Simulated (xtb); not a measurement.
## Run report: C7H6O2, polarizability calculation

The run: polarizability calculation of C7H6O2 (benzoic acid). Method and program: PTB (xtb 6.7.1 later snapshot).

The geometry comes from this level: GFN2-xTB.

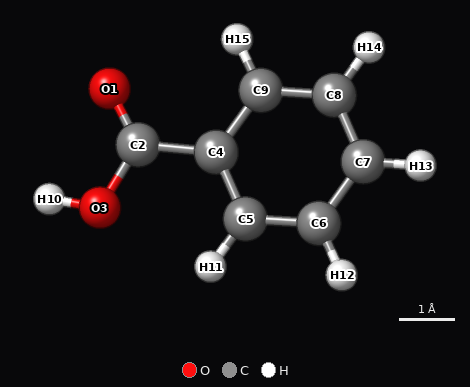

Fig. 1: The input geometry (ball-and-stick view, seen at a tilt; atoms are numbered from 1 in the order of the input). Bond lengths as drawn: C–C 1.38 to 1.48 Å, C–H 1.08 Å, C–O 1.21 to 1.34 Å and H–O 0.97 Å.

**The input (geom.xyz)**
```
15

O      2.54611000    -0.83232000     1.26293000
C      2.03834000    -0.17027000     0.39158000
O      2.77548000     0.56310000    -0.45923000
C      0.58346000    -0.07574000     0.14522000
C      0.06598000     0.70878000    -0.88234000
C     -1.30145000     0.76873000    -1.07621000
C     -2.15444000     0.05131000    -0.25216000
C     -1.64211000    -0.73096000     0.77131000
C     -0.27698000    -0.79614000     0.97161000
H      3.71562000     0.45863000    -0.24555000
H      0.73810000     1.26323000    -1.51825000
H     -1.70536000     1.37560000    -1.87299000
H     -3.22207000     0.10213000    -0.40832000
H     -2.30890000    -1.28877000     1.41163000
H      0.14821000    -1.39730000     1.76077000
```

**File .CHRG**
```
0
```

**File .UHF**
```
0
```

Run on 1 thread of Arm Neoverse V2, 24 GiB of memory available, shared host.

Command:
```bash
xtb geom.xyz --alpha --ptb > geom.out 2> xtb.err
```

**What the program printed**
```
* xtb version 6.7.1
   ID    Z sym.   atoms
    1    8 O      1, 3
    2    6 C      2, 4-9
    3    1 H      10-15

           -------------------------------------------------
          |                Calculation Setup                |
           -------------------------------------------------

          program call               : xtb geom.xyz --alpha --ptb
          coordinate file            : geom.xyz
          omp threads                :                     1

           -------------------------------------------------
          |                      P T B                      |
           -------------------------------------------------

                              @@@ @

          ...................................................
          :                      SETUP                      :
          :.................................................:
          :  # atomic orbitals                 147          :
          :  # shells                           63          :
          :  # electrons                        46          :
          :  # open shells                       0          :
          :  max. iterations                     2          :
          :  Hamiltonian                       PTB          :
          :  PC potential                    false          :
          :  electronic temp.          300.0000000     K    :
          :  -> integral cutoff          0.2500000E+02      :
          :  verbosity level                     2          :
          ...................................................

          --- Calculation progress: ---
              1st iteration...
              2nd iteration...
          --- Two-step SCF done. ---

           -------------------------------------------------
          |                Property Printout                |
           -------------------------------------------------

    * Orbital Energies and Occupations

         #    Occupation            Energy/Eh            Energy/eV
      -------------------------------------------------------------
         1        2.0000           -1.2907499             -35.1231
       ...           ...                  ...                  ...
        11        2.0000           -0.6024939             -16.3947
        12        2.0000           -0.5890757             -16.0296
        13        2.0000           -0.5659599             -15.4006
        14        2.0000           -0.5609934             -15.2654
        15        2.0000           -0.5476859             -14.9033
        16        2.0000           -0.5138533             -13.9827
        17        2.0000           -0.4878353             -13.2747
        18        2.0000           -0.4783948             -13.0178
        19        2.0000           -0.4618829             -12.5685
        20        2.0000           -0.4489441             -12.2164
        21        2.0000           -0.3945466             -10.7362
        22        2.0000           -0.3765800             -10.2473
        23        2.0000           -0.3753719             -10.2144 (HOMO)
        24                          0.0130597               0.3554 (LUMO)
        25                          0.0555656               1.5120
        26                          0.1450421               3.9468
        27                          0.1613190               4.3897
        28                          0.1916785               5.2158
        29                          0.2413154               6.5665
        30                          0.2497074               6.7949
        31                          0.2631790               7.1615
        32                          0.2804949               7.6327
        33                          0.3023529               8.2274
        34                          0.3352860               9.1236
       ...                                ...                  ...
       147                       1700.7912563           46280.8858
      -------------------------------------------------------------
                  HL-Gap            0.3884316 Eh           10.5698 eV
             Fermi-level            0.0000000 Eh            0.0000 eV

    * Atomic partial charges (q)     Shell populations (p)
    ------------------------------------------------------------------------------------
      #  sym   q                     1          2          3          4          5
    ------------------------------------------------------------------------------------
      1  O    -0.16289               1.12931    0.40562    3.40150    1.16045    0.06601
      2  C    -0.00397               0.55093    0.22072    1.96285    0.58631    0.68317
      3  O    -0.01865               1.05851    0.33881    3.43428    1.11165    0.07541
      4  C    -0.02370               0.56221    0.24149    2.15570    0.73000    0.33431
      5  C    -0.02712               0.56900    0.25581    2.14718    0.76245    0.29268
      6  C    -0.03612               0.56573    0.25495    2.15572    0.77131    0.28841
      7  C    -0.02745               0.56871    0.25582    2.14645    0.76561    0.29087
      8  C    -0.03371               0.56571    0.25509    2.15475    0.77078    0.28738
      9  C    -0.01052               0.56816    0.25544    2.13897    0.75840    0.28954
     10  H     0.09274               0.54010    0.08324    0.28392
     11  H     0.04899               0.66726    0.13816    0.14558
     12  H     0.04867               0.66862    0.13780    0.14491
     13  H     0.04837               0.66924    0.13763    0.14476
     14  H     0.04956               0.66816    0.13756    0.14472
     15  H     0.05579               0.66459    0.13729    0.14233
    ------------------------------------------------------------------------------------
      total:   0.00000

Wiberg/Mayer (AO) data.
largest (>0.10) Wiberg bond orders for each atom

 ---------------------------------------------------------------------------
     #   Z sym  total        # sym  WBO       # sym  WBO       # sym  WBO
 ---------------------------------------------------------------------------
     1   8      2.017 --     2      1.886
     2   6      4.052 --     1      1.886     3      1.118     4      1.026
     3   8      2.246 --     2      1.118    10      1.054
     4   6      3.993 --     5      1.411     9      1.407     2      1.026
     5   6      4.009 --     6      1.444     4      1.411    11      0.994
     6   6      3.986 --     5      1.444     7      1.426    12      0.992
     7   6      3.995 --     6      1.426     8      1.426    13      0.996
     8   6      3.986 --     9      1.443     7      1.426    14      0.991
     9   6      3.988 --     8      1.443     4      1.407    15      0.986
    10   1      1.066 --     3      1.054
    11   1      1.031 --     5      0.994
    12   1      1.039 --     6      0.992
    13   1      1.041 --     7      0.996
    14   1      1.038 --     8      0.991
    15   1      1.020 --     9      0.986
 ---------------------------------------------------------------------------

Topologies differ in total number of bonds
Writing topology from bond orders to xtbtopo.mol

 --------------------------------------
    Molecular dipole moment (a.u.)
    X        Y        Z
 --------------------------------------
   -0.4953   0.4309  -0.5814
 --------------------------------------
    Total dipole moment (a.u. / Debye):
    0.8770   2.2290

 --------------------------------------
    Molecular quadrupole tensor: (a.u.)
         X         Y         Z
    X    6.9449
    Y    9.1224   -3.2494
    Z   -9.5452   -1.0204   -3.6955

 --------------------------------------
    Numerical polarizability tensor: (a.u.)
         X         Y         Z
    X  102.9736    0.3593    4.6615
    Y    0.3593   62.1260  -22.0880
    Z    4.6615  -22.0880   72.4910
 --------------------------------------
    Total isotropic dipole polarizability (a.u. / Å³):
   79.1969  11.7358

------------------------------------------------------------------------
------------------------------------------------------------------------
 total:
 *  cpu-time:     0 d,  0 h,  0 min,  0.084 sec
 * ratio c/w:     1.000 speedup
 SCF:
 *  cpu-time:     0 d,  0 h,  0 min,  0.083 sec
 * ratio c/w:     1.000 speedup
```

**Standard error**
```
normal termination of xtb
```

**Results in brief**

| quantity | value |
| --- | --- |
| outcome | converged |
| electrons treated | 46 |
| HOMO | −10.21 eV |
| LUMO | 0.36 eV |
| dipole moment | 2.23 D |
| peak memory | 0.073 GiB |
